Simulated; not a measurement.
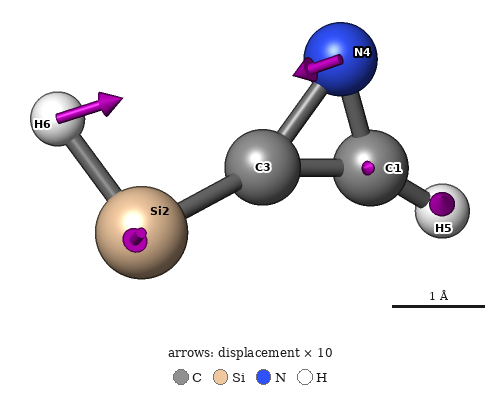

A relaxation of C2H2NSi (multiplicity 2). The starting structure is drawn; purple arrows show the displacements, 10 times their true length. The two geometries are superimposed by the best rigid fit.

Style: ball-and-stick. Shown at a tilt.



All numbers below come from UKS PBE0-D4/def2-TZVP. (force threshold 0.005 eV/Å; at most 200 steps)

> What happened in the run?

The atom that moves furthest after the best rigid fit is H6 (0.079 Å). Largest moves by element: H 0.079 Å, N 0.063 Å, Si 0.050 Å, C 0.013 Å. Near-neighbour distances that change, for instance: C3–N4 1.487 → 1.451 Å, C1–H5 1.102 → 1.083 Å, Si2–H6 1.540 → 1.521 Å, C1–N4 1.298 → 1.281 Å. After 6 accepted moves (8 points after the start) the energy has fallen by 1.00 kcal/mol. The largest force component goes from 1.2 to 0.0036 eV/Å. The line search rejected the trial steps at points 4, 7 of the run, counted from 0.

Timing: the PBE0-D4/def2-TZVP run behind this (6 atoms in its input) needed 42 s on 2 threads of Arm Neoverse V1. Launch command: `dft run in.yaml --threads 2 --pin off --events-out ev --progress --plain --max-ram 4352MiB`. The host was shared, and the program was a development build.
